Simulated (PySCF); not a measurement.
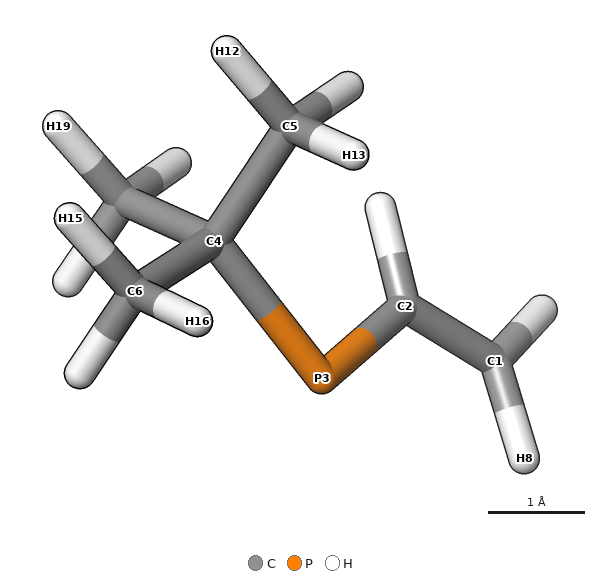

Fig. 1: The structure (stick view, seen at a tilt; atoms are numbered from 1 in the order of the input). Bond lengths as drawn: C–C 1.35 to 1.53 Å, C–H 1.08 to 1.10 Å and C–P 1.76 to 1.92 Å.

**NMR shielding calculation, with input and output: C6H12P (charge −1)**

System: C6H12P, charge −1, SMILES C=C[P-]C(C)(C)C.
Method: GIAO KT2/pcseg-1 NMR shielding, non-relativistic, gas phase (PySCF 2.14.0).

The geometry comes from this level: GFN2-xTB. It belongs to a series of runs on one base structure; here: KT2/pcseg-1; damp 0.2. Figures and captions count atoms from 1; the log counts them from 0 in places.

**What the program printed**
```
damping 0.20 in the first 6 cycles
final grid: 143640 points
cycle   1  E = -583.9606239524  dE =  4.396e-01  |g| = 7.167e-01  |ddm| = 4.320e+00
cycle   2  E = -583.9692316025  dE = -8.608e-03  |g| = 7.452e-01  |ddm| = 2.362e+00
cycle   3  E = -583.9385435552  dE =  3.069e-02  |g| = 8.189e-01  |ddm| = 2.177e+00
cycle   4  E = -583.8280694868  dE =  1.105e-01  |g| = 1.010e+00  |ddm| = 2.533e+00
cycle   5  E = -583.5557032922  dE =  2.724e-01  |g| = 1.404e+00  |ddm| = 3.273e+00
cycle   6  E = -580.2291527865  dE =  3.327e+00  |g| = 2.929e+00  |ddm| = 1.444e+01
cycle   7  E = -550.6206799085  dE =  2.961e+01  |g| = 8.063e+00  |ddm| = 1.922e+01
cycle   8  E = -581.7817587672  dE = -3.116e+01  |g| = 2.767e+00  |ddm| = 1.279e+01
cycle   9  E = -583.3855160611  dE = -1.604e+00  |g| = 1.485e+00  |ddm| = 4.109e+00
cycle  10  E = -584.0767027849  dE = -6.912e-01  |g| = 4.417e-01  |ddm| = 2.606e+00
cycle  11  E = -584.0068552381  dE =  6.985e-02  |g| = 5.967e-01  |ddm| = 1.472e+00
cycle  12  E = -584.1310645176  dE = -1.242e-01  |g| = 1.131e-01  |ddm| = 1.110e+00
cycle  13  E = -584.1326547586  dE = -1.590e-03  |g| = 7.967e-02  |ddm| = 2.336e-01
cycle  14  E = -584.1346069689  dE = -1.952e-03  |g| = 1.717e-02  |ddm| = 1.046e-01
cycle  15  E = -584.1347074548  dE = -1.005e-04  |g| = 4.996e-03  |ddm| = 3.907e-02
cycle  16  E = -584.1347149406  dE = -7.486e-06  |g| = 1.417e-03  |ddm| = 1.313e-02
cycle  17  E = -584.1347155210  dE = -5.804e-07  |g| = 3.880e-04  |ddm| = 2.976e-03
cycle  18  E = -584.1347155744  dE = -5.338e-08  |g| = 8.247e-05  |ddm| = 7.731e-04
cycle  19  E = -584.1347155759  dE = -1.557e-09  |g| = 4.173e-05  |ddm| = 1.667e-04
cycle  20  E = -584.1347155764  dE = -4.859e-10  |g| = 1.039e-05  |ddm| = 7.444e-05
converged SCF energy = -584.1347155764

GIAO shielding tensors (ppm)
atom      isotropic    diamagn.    paramagn.     s11        s22        s33       span
  0 C      119.241     251.526    -132.285     36.867    154.647    166.208    129.341
  1 C       45.285     259.200    -213.914    -79.775     55.900    159.730    239.505
  2 P      269.663     969.013    -699.350    106.301    333.072    369.618    263.317
  3 C      158.044     246.911     -88.867    151.248    159.146    163.739     12.491
  4 C      155.545     248.841     -93.296    127.916    152.625    186.094     58.177
  5 C      154.969     249.086     -94.117    134.046    139.035    191.826     57.780
  6 C      155.579     248.826     -93.247    127.977    152.655    186.104     58.127
  7 H       27.707      32.200      -4.494     25.408     26.186     31.526      6.118
  8 H       28.153      30.913      -2.760     23.786     26.175     34.500     10.714
  9 H       24.052      35.364     -11.312     18.156     24.806     29.193     11.037
 10 H       29.819      33.012      -3.193     26.200     29.351     33.905      7.705
 11 H       30.630      32.297      -1.667     25.998     28.603     37.288     11.291
 12 H       30.620      32.166      -1.546     27.189     28.699     35.971      8.783
 13 H       30.253      31.610      -1.357     26.803     28.720     35.235      8.432
 14 H       31.396      31.639      -0.243     28.296     28.737     37.154      8.858
 15 H       30.253      31.618      -1.366     26.801     28.723     35.233      8.432
 16 H       29.819      32.984      -3.164     26.202     29.350     33.906      7.705
 17 H       30.622      32.134      -1.512     27.189     28.696     35.980      8.791
 18 H       30.632      32.272      -1.640     26.003     28.606     37.286     11.283
```

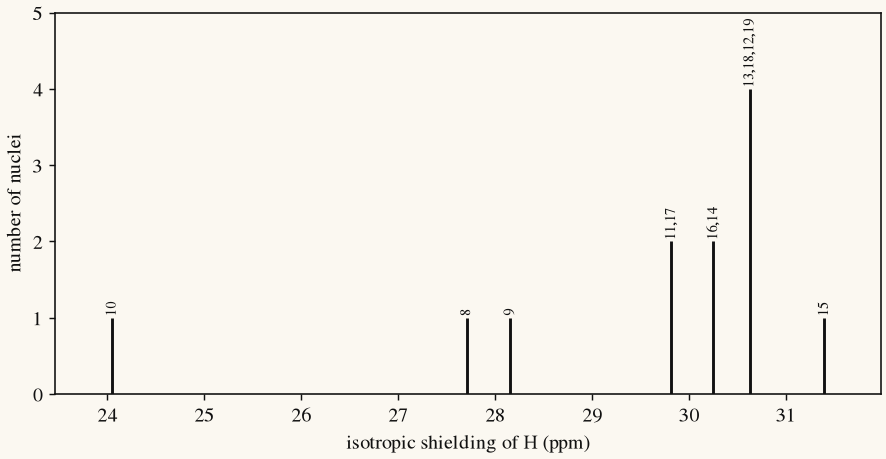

Fig. 2: Isotropic shieldings of the hydrogen nuclei in this fixed geometry, labelled by atom number; shielding grows to the right, so chemical shift grows to the left. The least shielded is H10 (24.1 ppm), the most shielded H15 (31.4 ppm).

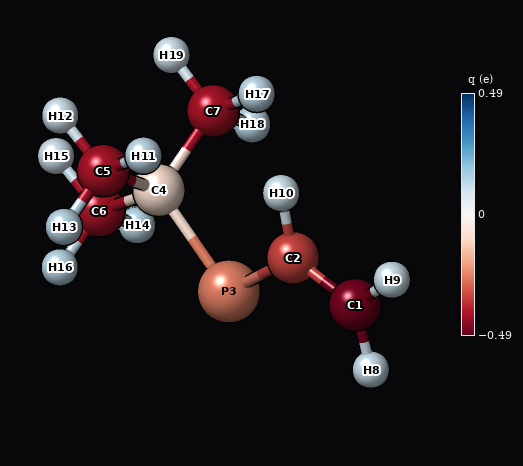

Fig. 3: IAO charges, as the colour of each atom (ball-and-stick view, seen at a tilt; atoms are numbered from 1 in the order of the input). By element: C −0.47 to −0.07, P −0.24 and H +0.09 to +0.13 e.

The run was set up as follows.

**Input file**
```
{"job": {"kind": "nmr", "xc": "KT2", "basis": "pcseg-1", "pop": true, "scf": {"damp": 0.2}}, "charge": -1, "multiplicity": 1}
C      3.351944     0.283716    -0.532349
C      2.020422     0.147181    -0.398359
P      1.103895     0.351980     1.093565
C     -0.668766    -0.005462     0.455601
C     -1.109441     1.001658    -0.606394
C     -1.585615     0.138924     1.670701
C     -0.807338    -1.426493    -0.090012
H      3.983887     0.539778     0.303077
H      3.844216     0.142463    -1.486929
H      1.452418    -0.113710    -1.289234
H     -0.481498     0.931741    -1.492285
H     -2.148989     0.824345    -0.903140
H     -1.024099     2.013240    -0.213005
H     -1.289324    -0.565715     2.445592
H     -2.629408    -0.048290     1.400007
H     -1.501453     1.143054     2.082288
H     -0.171140    -1.571942    -0.960678
H     -0.505862    -2.145105     0.670306
H     -1.843653    -1.632114    -0.379677
```

The first line tells a small driver script what to run in PySCF; the rest is the geometry in Å.

Command:
```bash
OMP_NUM_THREADS=1 python <driver script> task.json out
```

**Results in brief**

```tsv
quantity	value
outcome	converged
total energy	−584.134716 hartree
HOMO	1.53 eV
LUMO	4.17 eV
isotropic shielding, C	45.3 to 158.0 ppm
isotropic shielding, P	269.7 ppm
isotropic shielding, H	24.1 to 31.4 ppm
hardware	1 CPU thread, shared host
wall time	37 s
peak memory	0.59 GiB
```

**Remarks**

Settings chosen away from the usual ones: KT2/pcseg-1; damp 0.2. The highest filled orbital lies above zero: either the extra electron isn't bound at this level, or the self-interaction error of the functional lifts the level.

Hardware used: one thread of Arm Neoverse V2. The machine was shared with other jobs.
